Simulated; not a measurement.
**C$_{2}$H$_{8}$OSi: a changed input and its effect**

System: C$_{2}$H$_{8}$OSi.
Method of the first run: RKS SPW92 (LDA)/def2-SVP.

The geometry comes from this level: PBE0-D4/def2-TZVP. Text and figures count atoms from 1; the logs count them from 0 in places.

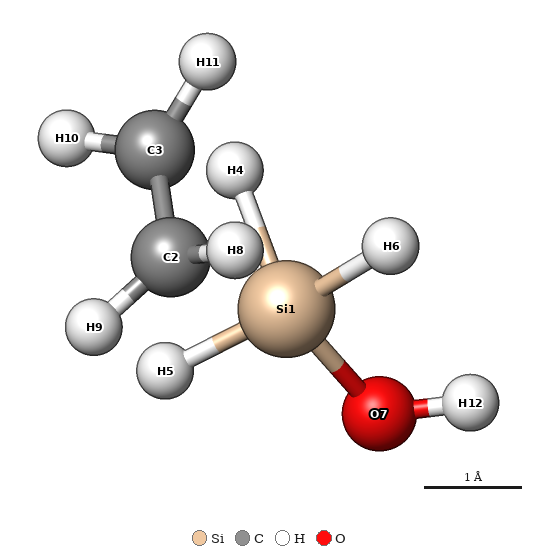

Figure 1. The structure as given in the input (ball-and-stick view, seen at a tilt; atoms are numbered from 1 in the order of the input).

### Input file, the first run
```yaml
crystal:
  periodic: [false, false, false]
  atoms:
    - {symbol: Si, position_ang: [0.441826, 0.745937, -0.336053]}
    - {symbol: C, position_ang: [-0.004388, -1.357736, 0.037948]}
    - {symbol: C, position_ang: [-1.152534, -0.720698, 0.517249]}
    - {symbol: H, position_ang: [-1.005475, 0.866850, 0.329938]}
    - {symbol: H, position_ang: [-0.157613, 0.452449, -1.657422]}
    - {symbol: H, position_ang: [1.053145, 0.646281, 1.020398]}
    - {symbol: O, position_ang: [1.445466, 1.935483, -0.940426]}
    - {symbol: H, position_ang: [0.724967, -1.731205, 0.743577]}
    - {symbol: H, position_ang: [-0.038986, -1.855563, -0.921480]}
    - {symbol: H, position_ang: [-2.059147, -0.712844, -0.077717]}
    - {symbol: H, position_ang: [-1.295985, -0.587392, 1.583808]}
    - {symbol: H, position_ang: [2.048823, 2.318337, -0.299919]}
basis:
  gaussian: {orbitals: def2-SVP}
hamiltonian: {xc: lda}
```

Command:
```bash
dft run in.yaml --threads 4 --pin off --events-out ev --progress --plain --max-ram 9574MiB
```

Hardware: 4 threads of Arm Neoverse V1, 23 GiB of memory available, shared host.

### Output (the first run)
```
Functional definition: SPW92
  exchange = slater_x
  correlation = pw_c
1119 factors; their error is unknown
mean field evaluation 1: about -12040.6779 eV, gradient 7.8e1 eV
mean field evaluation 2: about -12000.6465 eV, gradient 1.5e2 eV
mean field evaluation 4: about -12053.5389 eV, gradient 1.7e1 eV
mean field evaluation 8: about -12054.1930 eV, gradient 1.1e-1 eV
mean field evaluation 16: about -12054.1365 eV, gradient 1.4e-4 eV
mean field -12054.13645533 eV, -442.9813441461 hartree, gradient 1.8e-5 eV, S^2 0.000000; 0 other end points of the search recorded, 0 dependent functions left out
reference -12054.13648916 eV, -442.9813453894 hartree; 21, 21 occupied and 79, 79 virtual orbitals, 1119 factors
Total energy: -12054.13648916 eV, -442.9813453894 hartree
```

For the second run the input was changed thus:
```diff
-    - {symbol: Si, position_ang: [0.441826, 0.745937, -0.336053]}
-    - {symbol: C, position_ang: [-0.004388, -1.357736, 0.037948]}
-    - {symbol: C, position_ang: [-1.152534, -0.720698, 0.517249]}
-    - {symbol: H, position_ang: [-1.005475, 0.866850, 0.329938]}
-    - {symbol: H, position_ang: [-0.157613, 0.452449, -1.657422]}
-    - {symbol: H, position_ang: [1.053145, 0.646281, 1.020398]}
-    - {symbol: O, position_ang: [1.445466, 1.935483, -0.940426]}
-    - {symbol: H, position_ang: [0.724967, -1.731205, 0.743577]}
-    - {symbol: H, position_ang: [-0.038986, -1.855563, -0.921480]}
-    - {symbol: H, position_ang: [-2.059147, -0.712844, -0.077717]}
-    - {symbol: H, position_ang: [-1.295985, -0.587392, 1.583808]}
-    - {symbol: H, position_ang: [2.048823, 2.318337, -0.299919]}
+    - {symbol: Si, position_ang: [0.693072, 1.245336, -0.445364]}
+    - {symbol: C, position_ang: [-0.352125, -1.935623, 0.341751]}
+    - {symbol: C, position_ang: [-1.459060, -1.242071, 0.560221]}
+    - {symbol: H, position_ang: [-0.350249, 1.579195, 0.562240]}
+    - {symbol: H, position_ang: [0.082516, 0.625304, -1.642070]}
+    - {symbol: H, position_ang: [1.673547, 0.318498, 0.183042]}
+    - {symbol: O, position_ang: [1.439143, 2.610285, -1.000771]}
+    - {symbol: H, position_ang: [0.316589, -2.210287, 1.150189]}
+    - {symbol: H, position_ang: [-0.070619, -2.259535, -0.654462]}
+    - {symbol: H, position_ang: [-2.128505, -0.968718, -0.248318]}
+    - {symbol: H, position_ang: [-1.742068, -0.920236, 1.556486]}
+    - {symbol: H, position_ang: [1.897857, 3.157755, -0.363044]}
```

How does the second run compare with the first run?

With the same method and basis, the second run lies 19.3 kcal/mol lower.

### Output (the second run)
```
Functional definition: SPW92
  exchange = slater_x
  correlation = pw_c
1119 factors; their error is unknown
mean field evaluation 1: about -12043.8614 eV, gradient 7.1e1 eV
mean field evaluation 2: about -12015.4709 eV, gradient 1.4e2 eV
mean field evaluation 4: about -12054.9002 eV, gradient 7.7e0 eV
mean field evaluation 8: about -12055.0361 eV, gradient 5.9e-2 eV
mean field evaluation 16: about -12054.9749 eV, gradient 4.1e-5 eV
mean field -12054.97491094 eV, -443.0121568216 hartree, gradient 4.1e-5 eV, S^2 0.000000; 0 other end points of the search recorded, 0 dependent functions left out
reference -12054.97494564 eV, -443.0121580967 hartree; 21, 21 occupied and 79, 79 virtual orbitals, 1119 factors
Total energy: -12054.97494564 eV, -443.0121580967 hartree
```

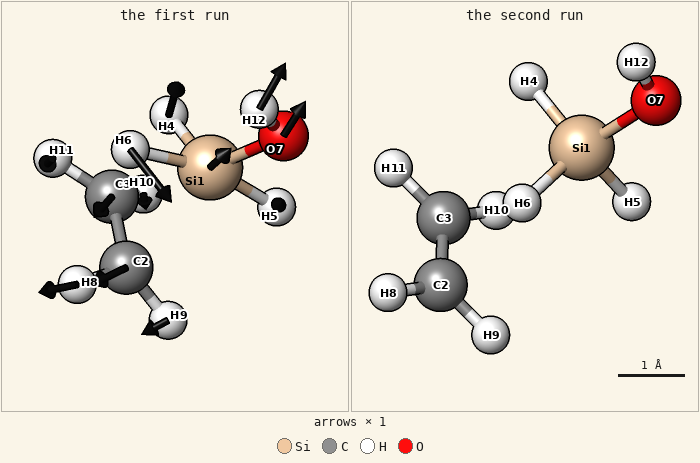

Figure 2. The two input geometries at one scale (ball-and-stick view, seen at a tilt). The black arrows on the first give the shifts of the atoms after the best rigid fit, at true length. H6 moves most after the best rigid fit: 1.10 Å. By element the largest moves are H 1.10 Å, C 0.75 Å, O 0.67 Å, Si 0.57 Å. Among the contacts that change: Si1–H4 1.598 → 1.488 Å, C2–C3 1.398 → 1.324 Å, Si1–O7 1.670 → 1.652 Å.

### The two runs side by side

| quantity | the first run | the second run |
| --- | --- | --- |
| outcome | converged | converged |
| total energy (hartree) | −442.981345 | −443.012158 |
| basis functions | 100 | 100 |

Of two timed runs behind this (inputs of 12 atoms), the shorter needed 0.45 s of wall time and the longer 0.5 s, on 4 threads of Arm Neoverse V1. The machines were shared, so the times are rough. The program was a development build.
